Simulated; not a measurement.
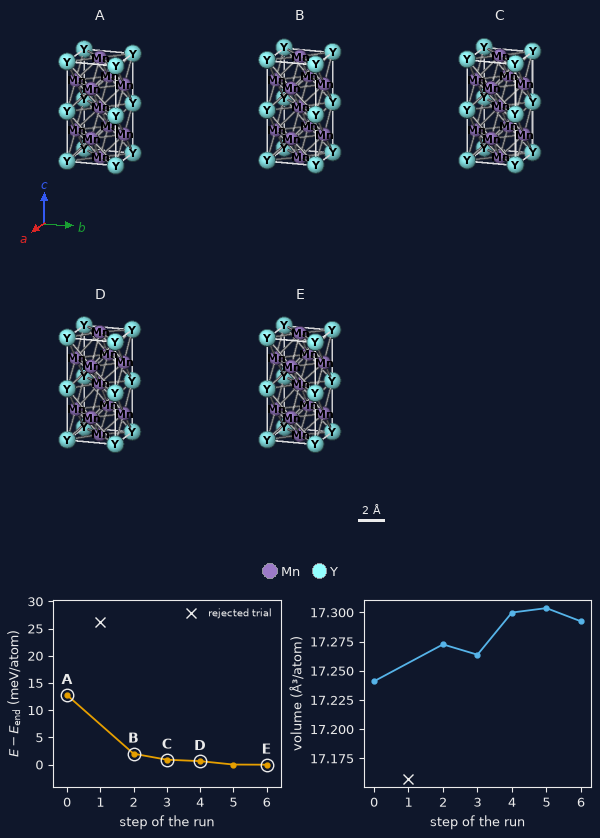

Frames of a relaxation of solid YMn₃ (built on the Cu3Au (L1_2) type), marked on the history of the run. Style: ball-and-stick. Shown: the cell of the calculation, slightly off an axis.

Case: antiferromagnetic, doubled cell, propagation vector (0, 0, 1/2).

Theory: DFT PBE, scalar-relativistic, plane waves, PAW. Set-up: plane-wave cutoff 420 eV; k-point mesh 10 × 10 × 5; occupations gaussian; smearing width 0.1 eV; collinear spin; cell and atoms relaxed; force threshold 0.01 eV/Å; at most 60 steps.

What happens along the run?

The run was cut off at its time limit before the program reported convergence, but its last step already meets the force threshold: the largest component is 0.0026 eV/Å against 0.01 eV/Å. The pressure is within 0.01 GPa of its target. After 5 accepted moves (6 points after the start) the energy has fallen by 12.8 meV per atom. The largest force component goes from 0.8 to 0.0026 eV/Å. The pressure goes from −0.23 to 0.00 GPa. The line search rejected the trial step at point 1 of the run, counted from 0. The largest moves relative to the cell, 0.091 Å, are those of Mn atoms. By element the largest moves are Mn 0.091 Å, Y 0.031 Å. The volume changes by +0.3 %, with a = b 4.101 → 4.060 Å (−1.0 %), c 8.202 → 8.392 Å (+2.3 %). Near-neighbour distances that change, for instance: Mn–Mn 2.900 → 3.030 Å, Mn–Mn 2.900 → 2.812 Å, Mn–Y 2.900 → 2.986 Å, Mn–Y 2.900 → 2.854 Å. The space group (tolerance 0.01 Å) goes from Pm-3m (No. 221) to P4mm (No. 99). From step 0 to 2: Y atoms move most (0.06 Å), volume +0.2 %, energy −10.8 meV per atom. From step 2 to 3: Mn atoms move most (0.03 Å), energy −1.1 meV per atom. From step 3 to 4: Mn atoms move most (0.10 Å), volume +0.2 %, energy −0.3 meV per atom. From step 4 to 6: Mn atoms move most (0.04 Å), energy −0.7 meV per atom.

The PBE cell relaxation behind this (8 atoms in its input) was stopped at its time limit after 11 min of wall time on one thread of Arm Neoverse V2, with a peak memory of 0.99 GiB. The command was `dft run input.yaml --threads 1 --pin off --max-ram 2560MiB --backend cpu --events-out ev --progress --plain --runs-dir out`. The host was shared, so the time is rough. The program was a development build.
